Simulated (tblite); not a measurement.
# C2H8AlFS (SMILES [CH3][Al-]([CH3])([F])[SH2+]) at GFN1-xTB

What is the adiabatic ionisation energy of C2H8AlFS at GFN1-xTB? Input form: an ASE script.

The results are computed with tblite 0.8.0.

8 further runs of the same task are left out: 1 that didn't finish, 7 set aside as unsound or not needed.

**1. The structure to begin with**

The species is C2H8AlFS (13 atoms), meant as a singlet with charge 0. SMILES: `[CH3][Al-]([CH3])([F])[SH2+]`. Geometry: a rough force-field guess. This is one conformer, not always the lowest. The run starts from this shape.

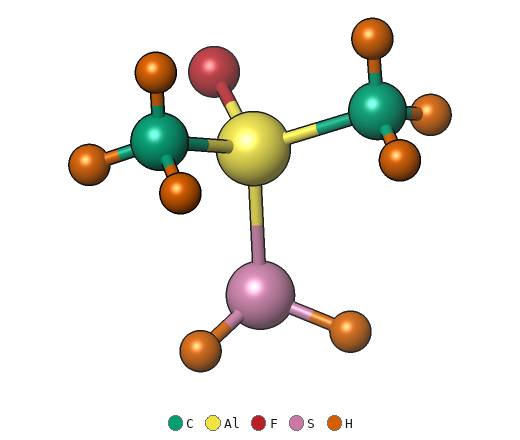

Viewed from a chosen angle; carbon teal, aluminium yellow, fluorine red, sulfur pink, hydrogen orange.

**2. A geometry optimisation at GFN1-xTB**

The input, xtb_job.py:

```python
# GFN1-xTB geometry optimisation with ASE
import json
import numpy as np
from ase.io.zmatrix import parse_zmatrix
from tblite.ase import TBLite
from ase.units import Hartree
from ase.units import Debye
from ase.optimize import FIRE2

system = parse_zmatrix("""
C
Al 1 1.990293
C 2 1.963306 1 107.35398
F 2 1.782473 3 107.1958 1 -121.7897
S 2 2.215866 4 109.08191 3 118.72188
H 1 1.065366 2 110.52616 4 -177.16548
H 1 1.148585 6 107.24066 2 -114.78691
H 1 1.07335 6 115.35702 7 -121.92113
H 3 1.061347 2 111.99235 4 -63.51254
H 3 1.154739 9 107.65417 2 120.50046
H 3 1.109862 9 110.95187 10 115.80084
H 5 1.386215 2 110.13307 4 124.04147
H 5 1.326076 12 107.42697 2 -121.07656
""")
start = system.get_positions()

system.calc = TBLite(method="GFN1-xTB", verbosity=0)
opt = FIRE2(system, trajectory="opt.traj", logfile="-")
done = opt.run(fmax=0.01, steps=200)
print("converged:", done, "after", opt.nsteps, "steps")
print(f"E: {system.get_potential_energy() / Hartree:.6f} Eh")
print(f"Dipole: {np.linalg.norm(system.get_dipole_moment()) / Debye:.4f} D")
for a, q in zip(system, system.get_charges()):
    print(f"{a.symbol}{a.index + 1} {q:+.4f}")
print("Final positions (angstrom):")
for a in system:
    print(f"{a.symbol:<2} {a.x:12.6f} {a.y:12.6f} {a.z:12.6f}")
print(f"largest displacement {np.linalg.norm(system.positions - start, axis=1).max():.4f} angstrom")
json.dump(dict(energy=system.get_potential_energy(), forces=system.get_forces().tolist(), dipole=system.get_dipole_moment().tolist(), charges=system.get_charges().tolist(),
               symbols=system.get_chemical_symbols(), start=start.tolist(), final=system.positions.tolist(), success=bool(done)), open("results.json", "w"))
```

The run is started by

```sh
$ python xtb_job.py
```

Standard output:

```text
Step     Time          Energy          fmax
FIRE2:    0 hh:mm:ss     -509.269159        2.935943
FIRE2:    1 hh:mm:ss     -509.546089        1.916037
FIRE2:    2 hh:mm:ss     -509.710188        1.154827
FIRE2:    3 hh:mm:ss     -509.805999        1.419677
FIRE2:    4 hh:mm:ss     -509.938865        0.925409
FIRE2:    5 hh:mm:ss     -509.971488        1.211738
FIRE2:    6 hh:mm:ss     -509.984840        0.837671
FIRE2:    7 hh:mm:ss     -509.996454        0.594729
FIRE2:    8 hh:mm:ss     -510.007639        0.318588
FIRE2:    9 hh:mm:ss     -510.016344        0.363028
FIRE2:   10 hh:mm:ss     -510.024413        0.428822
FIRE2:   11 hh:mm:ss     -510.033671        0.382359
FIRE2:   12 hh:mm:ss     -510.043263        0.264910
FIRE2:   13 hh:mm:ss     -510.051670        0.213718
FIRE2:   14 hh:mm:ss     -510.059312        0.244458
FIRE2:   15 hh:mm:ss     -510.067069        0.191753
FIRE2:   16 hh:mm:ss     -510.074346        0.166214
FIRE2:   17 hh:mm:ss     -510.080743        0.153611
FIRE2:   18 hh:mm:ss     -510.086746        0.131594
FIRE2:   19 hh:mm:ss     -510.092116        0.112010
FIRE2:   20 hh:mm:ss     -510.096782        0.115005
FIRE2:   21 hh:mm:ss     -510.101021        0.102489
FIRE2:   22 hh:mm:ss     -510.104755        0.091949
FIRE2:   23 hh:mm:ss     -510.108143        0.079461
FIRE2:   24 hh:mm:ss     -510.111147        0.068498
FIRE2:   25 hh:mm:ss     -510.113941        0.060721
FIRE2:   26 hh:mm:ss     -510.116560        0.059226
FIRE2:   27 hh:mm:ss     -510.119310        0.055740
FIRE2:   28 hh:mm:ss     -510.122165        0.053108
FIRE2:   29 hh:mm:ss     -510.125088        0.053612
FIRE2:   30 hh:mm:ss     -510.128025        0.048528
FIRE2:   31 hh:mm:ss     -510.130842        0.068898
FIRE2:   32 hh:mm:ss     -510.133389        0.104128
FIRE2:   33 hh:mm:ss     -510.135879        0.070602
FIRE2:   34 hh:mm:ss     -510.138163        0.090912
FIRE2:   35 hh:mm:ss     -510.140238        0.109819
FIRE2:   36 hh:mm:ss     -510.142191        0.166290
FIRE2:   37 hh:mm:ss     -510.144206        0.116337
FIRE2:   38 hh:mm:ss     -510.145951        0.155315
FIRE2:   39 hh:mm:ss     -510.147352        0.191130
FIRE2:   40 hh:mm:ss     -510.147472        0.046683
FIRE2:   41 hh:mm:ss     -510.147564        0.040421
FIRE2:   42 hh:mm:ss     -510.147567        0.036254
FIRE2:   43 hh:mm:ss     -510.147582        0.036134
FIRE2:   44 hh:mm:ss     -510.147604        0.035960
FIRE2:   45 hh:mm:ss     -510.147634        0.035734
FIRE2:   46 hh:mm:ss     -510.147671        0.035462
FIRE2:   47 hh:mm:ss     -510.147714        0.035148
FIRE2:   48 hh:mm:ss     -510.147765        0.034796
FIRE2:   49 hh:mm:ss     -510.147822        0.034407
FIRE2:   50 hh:mm:ss     -510.147886        0.033982
FIRE2:   51 hh:mm:ss     -510.147955        0.033519
FIRE2:   52 hh:mm:ss     -510.148031        0.033018
FIRE2:   53 hh:mm:ss     -510.148113        0.032481
FIRE2:   54 hh:mm:ss     -510.148201        0.031908
FIRE2:   55 hh:mm:ss     -510.148294        0.031303
FIRE2:   56 hh:mm:ss     -510.148392        0.030667
FIRE2:   57 hh:mm:ss     -510.148495        0.030004
FIRE2:   58 hh:mm:ss     -510.148603        0.029314
FIRE2:   59 hh:mm:ss     -510.148715        0.028599
FIRE2:   60 hh:mm:ss     -510.148831        0.027861
FIRE2:   61 hh:mm:ss     -510.148952        0.027104
FIRE2:   62 hh:mm:ss     -510.149076        0.026333
FIRE2:   63 hh:mm:ss     -510.149217        0.025472
FIRE2:   64 hh:mm:ss     -510.149378        0.024514
FIRE2:   65 hh:mm:ss     -510.149559        0.023450
FIRE2:   66 hh:mm:ss     -510.149765        0.022279
FIRE2:   67 hh:mm:ss     -510.149998        0.021003
FIRE2:   68 hh:mm:ss     -510.150261        0.019632
FIRE2:   69 hh:mm:ss     -510.150557        0.018175
FIRE2:   70 hh:mm:ss     -510.150889        0.016648
FIRE2:   71 hh:mm:ss     -510.151260        0.015619
FIRE2:   72 hh:mm:ss     -510.151671        0.015123
FIRE2:   73 hh:mm:ss     -510.152123        0.014449
FIRE2:   74 hh:mm:ss     -510.152614        0.013904
FIRE2:   75 hh:mm:ss     -510.153123        0.036273
FIRE2:   76 hh:mm:ss     -510.153366        0.136044
FIRE2:   77 hh:mm:ss     -510.153488        0.047957
FIRE2:   78 hh:mm:ss     -510.153534        0.020485
FIRE2:   79 hh:mm:ss     -510.153536        0.011905
FIRE2:   80 hh:mm:ss     -510.153539        0.011897
FIRE2:   81 hh:mm:ss     -510.153544        0.011885
FIRE2:   82 hh:mm:ss     -510.153550        0.011869
FIRE2:   83 hh:mm:ss     -510.153558        0.011848
FIRE2:   84 hh:mm:ss     -510.153567        0.011822
FIRE2:   85 hh:mm:ss     -510.153577        0.011790
FIRE2:   86 hh:mm:ss     -510.153590        0.011754
FIRE2:   87 hh:mm:ss     -510.153603        0.011713
FIRE2:   88 hh:mm:ss     -510.153618        0.011669
FIRE2:   89 hh:mm:ss     -510.153635        0.011623
FIRE2:   90 hh:mm:ss     -510.153652        0.011575
FIRE2:   91 hh:mm:ss     -510.153672        0.011525
FIRE2:   92 hh:mm:ss     -510.153692        0.011472
FIRE2:   93 hh:mm:ss     -510.153714        0.011416
FIRE2:   94 hh:mm:ss     -510.153737        0.011356
FIRE2:   95 hh:mm:ss     -510.153762        0.011293
FIRE2:   96 hh:mm:ss     -510.153788        0.011225
FIRE2:   97 hh:mm:ss     -510.153815        0.011155
FIRE2:   98 hh:mm:ss     -510.153843        0.011081
FIRE2:   99 hh:mm:ss     -510.153872        0.011003
FIRE2:  100 hh:mm:ss     -510.153905        0.010913
FIRE2:  101 hh:mm:ss     -510.153944        0.010807
FIRE2:  102 hh:mm:ss     -510.153988        0.010684
FIRE2:  103 hh:mm:ss     -510.154039        0.010542
FIRE2:  104 hh:mm:ss     -510.154097        0.010377
FIRE2:  105 hh:mm:ss     -510.154163        0.010185
FIRE2:  106 hh:mm:ss     -510.154239        0.009963
converged: True after 106 steps
E: -18.747823 Eh
Dipole: 6.5132 D
C1 -0.2227
Al2 +0.3606
C3 -0.2230
F4 -0.4078
S5 -0.0899
H6 +0.0250
H7 +0.0425
H8 +0.0489
H9 +0.0489
H10 +0.0250
H11 +0.0423
H12 +0.1749
H13 +0.1753
Final positions (angstrom):
C     -0.103507    -0.164579     0.023856
Al     1.850575     0.206488     0.118240
C      2.728191     1.987804    -0.032100
F      2.611533    -0.762526     1.274634
S      2.821659    -1.131551    -1.776557
H     -0.565618     0.262754    -0.873450
H     -0.338433    -1.234047     0.032380
H     -0.614463     0.280330     0.885775
H      2.454668     2.616368     0.823487
H      2.420748     2.529393    -0.934001
H      3.821467     1.928021    -0.045757
H      1.799259    -1.354505    -2.574608
H      3.357711    -0.230218    -2.571629
largest displacement 0.3367 angstrom
```

It took 3.9 s on 1 thread of AMD EPYC (Zen 3), shared host; peak memory 0.12 GiB.

Step by step:

| step | energy from the first frame kept (eV) | largest force (eV/Å) |
| --- | --- | --- |
| 0 | 0.0000 | 2.9359 |
| 5 | -0.7023 | 1.2117 |
| 10 | -0.7553 | 0.4288 |
| 15 | -0.7979 | 0.1918 |
| 20 | -0.8276 | 0.1150 |
| 25 | -0.8448 | 0.0607 |
| 30 | -0.8589 | 0.0485 |
| 35 | -0.8711 | 0.1098 |
| 40 | -0.8783 | 0.0467 |
| 45 | -0.8785 | 0.0357 |
| 50 | -0.8787 | 0.0340 |
| 55 | -0.8791 | 0.0313 |
| 60 | -0.8797 | 0.0279 |
| 65 | -0.8804 | 0.0234 |
| 70 | -0.8817 | 0.0166 |
| 75 | -0.8840 | 0.0363 |
| 80 | -0.8844 | 0.0119 |
| 85 | -0.8844 | 0.0118 |
| 90 | -0.8845 | 0.0116 |
| 95 | -0.8846 | 0.0113 |
| 100 | -0.8847 | 0.0109 |
| 105 | -0.8850 | 0.0102 |
| 106 | -0.8851 | 0.0100 |

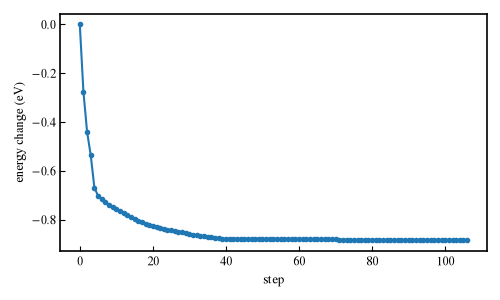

Energy along the run.

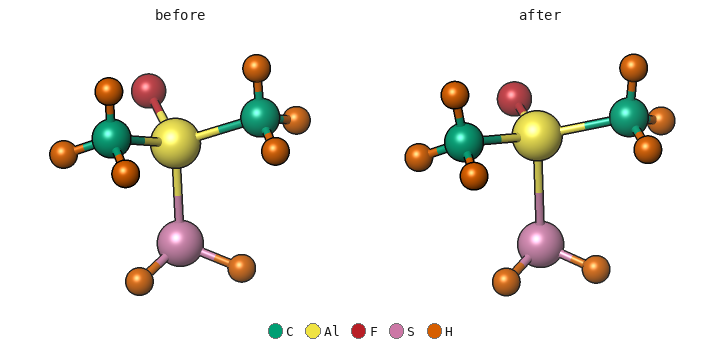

Before and after, at one scale.

After the run. Bond lengths: C1–Al2 1.991 Å, Al2–C3 1.991 Å, Al2–F4 1.690 Å, Al2–S5 2.515 Å, C1–H6 1.096 Å, C1–H7 1.095 Å, C1–H8 1.096 Å, C3–H9 1.096 Å, C3–H10 1.096 Å, C3–H11 1.095 Å, S5–H12 1.316 Å, S5–H13 1.316 Å. Some angles: C1–Al2–C3 126.6°, C1–Al2–F4 111.6°, C1–Al2–S5 104.1°, C3–Al2–F4 111.5°, C3–Al2–S5 104.4°, F4–Al2–S5 92.1°, Al2–C1–H6 112.3°, Al2–C1–H7 113.1°, Al2–C1–H8 110.1°, Al2–C3–H9 110.1°.

**3. The doublet cation at the same level**

Changes to xtb_job.py since step 2:

```diff
@@ -1,2 +1 @@
-# GFN1-xTB geometry optimisation with ASE
 import json
@@ -5,3 +4,2 @@
 from tblite.ase import TBLite
-from ase.units import Hartree
 from ase.units import Debye
@@ -26,3 +24,3 @@
 
-system.calc = TBLite(method="GFN1-xTB", verbosity=0)
+system.calc = TBLite(method="GFN1-xTB", charge=1, multiplicity=2, verbosity=0)
 opt = FIRE2(system, trajectory="opt.traj", logfile="-")
@@ -30,6 +28,5 @@
 print("converged:", done, "after", opt.nsteps, "steps")
-print(f"E: {system.get_potential_energy() / Hartree:.6f} Eh")
+print(f"E: {system.get_potential_energy():.6f} eV")
 print(f"Dipole: {np.linalg.norm(system.get_dipole_moment()) / Debye:.4f} D")
-for a, q in zip(system, system.get_charges()):
-    print(f"{a.symbol}{a.index + 1} {q:+.4f}")
+print("Charges:", np.round(system.get_charges(), 4))
 print("Final positions (angstrom):")
```

The run is started by

```sh
$ python xtb_job.py
```

Standard output:

```text
Step     Time          Energy          fmax
FIRE2:    0 hh:mm:ss     -496.039887        2.566333
FIRE2:    1 hh:mm:ss     -496.294243        1.623754
FIRE2:    2 hh:mm:ss     -496.443625        1.244799
FIRE2:    3 hh:mm:ss     -496.450560        0.886248
FIRE2:    4 hh:mm:ss     -496.472308        0.838270
FIRE2:    5 hh:mm:ss     -496.497799        0.799721
FIRE2:    6 hh:mm:ss     -496.523289        0.747386
FIRE2:    7 hh:mm:ss     -496.548032        0.679274
FIRE2:    8 hh:mm:ss     -496.572404        0.594728
FIRE2:    9 hh:mm:ss     -496.595640        0.495958
FIRE2:   10 hh:mm:ss     -496.616429        0.389553
FIRE2:   11 hh:mm:ss     -496.634023        0.286402
FIRE2:   12 hh:mm:ss     -496.647433        0.196363
FIRE2:   13 hh:mm:ss     -496.656495        0.227661
FIRE2:   14 hh:mm:ss     -496.663138        0.182760
FIRE2:   15 hh:mm:ss     -496.667810        0.135744
FIRE2:   16 hh:mm:ss     -496.671618        0.160921
FIRE2:   17 hh:mm:ss     -496.675400        0.137313
FIRE2:   18 hh:mm:ss     -496.679118        0.130742
FIRE2:   19 hh:mm:ss     -496.682598        0.113710
FIRE2:   20 hh:mm:ss     -496.685765        0.104339
FIRE2:   21 hh:mm:ss     -496.688611        0.074189
FIRE2:   22 hh:mm:ss     -496.691103        0.082078
FIRE2:   23 hh:mm:ss     -496.693443        0.068934
FIRE2:   24 hh:mm:ss     -496.695917        0.066408
FIRE2:   25 hh:mm:ss     -496.698547        0.065074
FIRE2:   26 hh:mm:ss     -496.701311        0.059768
FIRE2:   27 hh:mm:ss     -496.704097        0.052567
FIRE2:   28 hh:mm:ss     -496.706888        0.051323
FIRE2:   29 hh:mm:ss     -496.709737        0.049288
FIRE2:   30 hh:mm:ss     -496.712508        0.135028
FIRE2:   31 hh:mm:ss     -496.714932        0.202303
FIRE2:   32 hh:mm:ss     -496.717591        0.109055
FIRE2:   33 hh:mm:ss     -496.719669        0.105766
FIRE2:   34 hh:mm:ss     -496.721127        0.215028
FIRE2:   35 hh:mm:ss     -496.722635        0.224388
FIRE2:   36 hh:mm:ss     -496.722838        0.062354
FIRE2:   37 hh:mm:ss     -496.722928        0.025140
FIRE2:   38 hh:mm:ss     -496.722957        0.061965
FIRE2:   39 hh:mm:ss     -496.723046        0.055817
FIRE2:   40 hh:mm:ss     -496.723169        0.023191
FIRE2:   41 hh:mm:ss     -496.723264        0.033280
FIRE2:   42 hh:mm:ss     -496.723379        0.034684
FIRE2:   43 hh:mm:ss     -496.723515        0.021500
FIRE2:   44 hh:mm:ss     -496.723644        0.026737
FIRE2:   45 hh:mm:ss     -496.723794        0.021792
FIRE2:   46 hh:mm:ss     -496.723948        0.021494
FIRE2:   47 hh:mm:ss     -496.724112        0.020768
FIRE2:   48 hh:mm:ss     -496.724285        0.021031
FIRE2:   49 hh:mm:ss     -496.724464        0.020130
FIRE2:   50 hh:mm:ss     -496.724650        0.019733
FIRE2:   51 hh:mm:ss     -496.724842        0.018553
FIRE2:   52 hh:mm:ss     -496.725038        0.019090
FIRE2:   53 hh:mm:ss     -496.725238        0.017542
FIRE2:   54 hh:mm:ss     -496.725441        0.016897
FIRE2:   55 hh:mm:ss     -496.725646        0.016915
FIRE2:   56 hh:mm:ss     -496.725851        0.015749
FIRE2:   57 hh:mm:ss     -496.726076        0.015190
FIRE2:   58 hh:mm:ss     -496.726321        0.014362
FIRE2:   59 hh:mm:ss     -496.726585        0.014666
FIRE2:   60 hh:mm:ss     -496.726847        0.033499
FIRE2:   61 hh:mm:ss     -496.727043        0.078057
FIRE2:   62 hh:mm:ss     -496.727313        0.047815
FIRE2:   63 hh:mm:ss     -496.727527        0.033731
FIRE2:   64 hh:mm:ss     -496.727664        0.066070
FIRE2:   65 hh:mm:ss     -496.727677        0.019313
FIRE2:   66 hh:mm:ss     -496.727687        0.012564
FIRE2:   67 hh:mm:ss     -496.727687        0.009545
converged: True after 67 steps
E: -496.727687 eV
Dipole: 11.2678 D
Charges: [-0.0806  0.5008 -0.0805 -0.3334 -0.0554  0.0838  0.1061  0.1077  0.1077
  0.0838  0.1059  0.2268  0.2275]
Final positions (angstrom):
C     -0.101321    -0.026582     0.057380
Al     1.911346     0.123357    -0.066672
C      2.595309     2.025293     0.004865
F      2.593382    -0.737410     1.160628
S      2.858253    -1.185541    -1.814518
H     -0.582436     0.424166    -0.808329
H     -0.245973    -1.108273     0.092969
H     -0.413441     0.448292     0.987552
H      2.240258     2.471372     0.933836
H      2.271332     2.591896    -0.865841
H      3.676850     1.876524     0.021169
H      1.935466    -1.547518    -2.681748
H      3.504765    -0.421843    -2.671023
largest displacement 0.3042 angstrom
```

Wall time 3.3 s (1 thread of AMD EPYC (Zen 3), shared host); peak memory 0.12 GiB.

The path in brief:

| step | energy from the first frame kept (eV) | largest force (eV/Å) |
| --- | --- | --- |
| 0 | 0.0000 | 2.5663 |
| 3 | -0.4107 | 0.8863 |
| 6 | -0.4834 | 0.7474 |
| 9 | -0.5558 | 0.4960 |
| 12 | -0.6075 | 0.1964 |
| 15 | -0.6279 | 0.1357 |
| 18 | -0.6392 | 0.1307 |
| 21 | -0.6487 | 0.0742 |
| 24 | -0.6560 | 0.0664 |
| 27 | -0.6642 | 0.0526 |
| 30 | -0.6726 | 0.1350 |
| 33 | -0.6798 | 0.1058 |
| 36 | -0.6830 | 0.0624 |
| 39 | -0.6832 | 0.0558 |
| 42 | -0.6835 | 0.0347 |
| 45 | -0.6839 | 0.0218 |
| 48 | -0.6844 | 0.0210 |
| 51 | -0.6850 | 0.0185 |
| 54 | -0.6856 | 0.0169 |
| 57 | -0.6862 | 0.0152 |
| 60 | -0.6870 | 0.0335 |
| 63 | -0.6876 | 0.0337 |
| 66 | -0.6878 | 0.0126 |
| 67 | -0.6878 | 0.0095 |

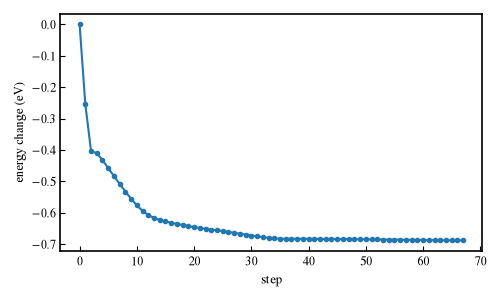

Energy along the run.

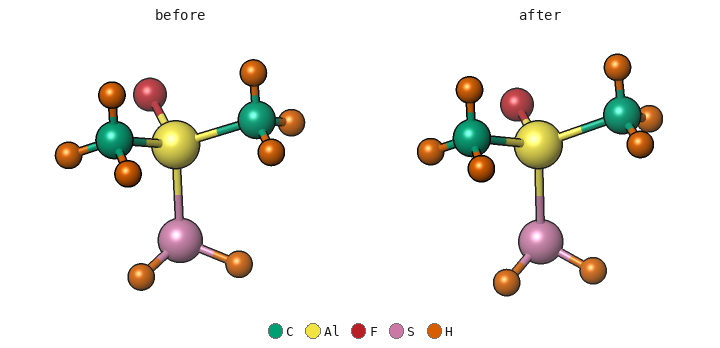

Before and after, at one scale.

After the run. Bond lengths: C1–Al2 2.022 Å, Al2–C3 2.022 Å, Al2–F4 1.647 Å, Al2–S5 2.380 Å, C1–H6 1.088 Å, C1–H7 1.092 Å, C1–H8 1.090 Å, C3–H9 1.090 Å, C3–H10 1.088 Å, C3–H11 1.092 Å, S5–H12 1.317 Å, S5–H13 1.317 Å. Some angles: C1–Al2–C3 113.8°, C1–Al2–F4 109.1°, C1–Al2–S5 113.6°, C3–Al2–F4 109.0°, C3–Al2–S5 114.1°, F4–Al2–S5 95.5°, Al2–C1–H6 111.1°, Al2–C1–H7 102.0°, Al2–C1–H8 107.8°, Al2–C3–H9 107.7°.

**4. What came out**

At GFN1-xTB:

| quantity | value |
| --- | --- |
| singlet C2H8AlFS: total energy at the end | -18.74782 Eh |
| singlet C2H8AlFS: dipole moment | 6.51 D |
| doublet cation: total energy at the end | -18.25441 Eh |
| adiabatic ionisation energy (to the doublet cation, no zero-point term) | 13.427 eV |

No empirical shift is applied, and without it xTB methods put this difference several eV too high. The adiabatic ionisation energy (to the doublet cation, no zero-point term) is 13.43 eV (1295 kJ/mol). The optimisation (singlet C2H8AlFS) took 106 steps and changed the energy by -0.885 eV. Mulliken charges (singlet C2H8AlFS) run from -0.41 on F4 to +0.36 on Al2. The optimisation (doublet cation) took 67 steps and changed the energy by -0.688 eV. Mulliken charges (doublet cation) run from -0.33 on F4 to +0.50 on Al2.
